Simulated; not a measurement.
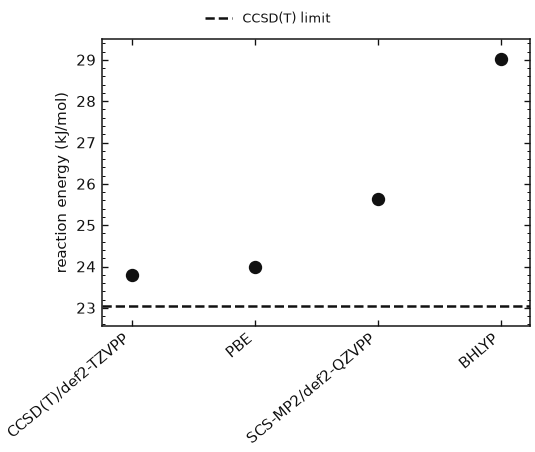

Electronic reaction energy of Ge₂H₆O ([GeH3][O][GeH3]) + GeNH₅ ([NH2][GeH3]) → Ge₂NH₇ ([GeH3][NH][GeH3]) + GeH₄O ([OH][GeH3]) (SMILES in brackets) at several levels (functionals in def2-TZVPP unless a basis is named), isolated molecules at PBE0-D4 triple-zeta geometries, minima by their frequencies, no zero-point or thermal terms. The line is frozen-core CCSD(T) at the basis limit (MP2 extrapolated from triple and quadruple zeta, plus CCSD(T) less MP2 in a smaller set). The distance of CCSD(T)/def2-TZVPP and SCS-MP2/def2-QZVPP to the limit includes basis error.

What range do the values span, the line included?

From 23.0 kJ/mol (CCSD(T) limit) to 29.0 kJ/mol (BHLYP).

Which level comes closest to the line (CCSD(T) limit), and which misses most?

Closest CCSD(T)/def2-TZVPP (23.8 kJ/mol), against 23.0 kJ/mol; farthest BHLYP (29.0 kJ/mol).

Note: no scalar relativity up to krypton; outer-core shells are correlated without core-valence functions, which makes the correlated values less sure.
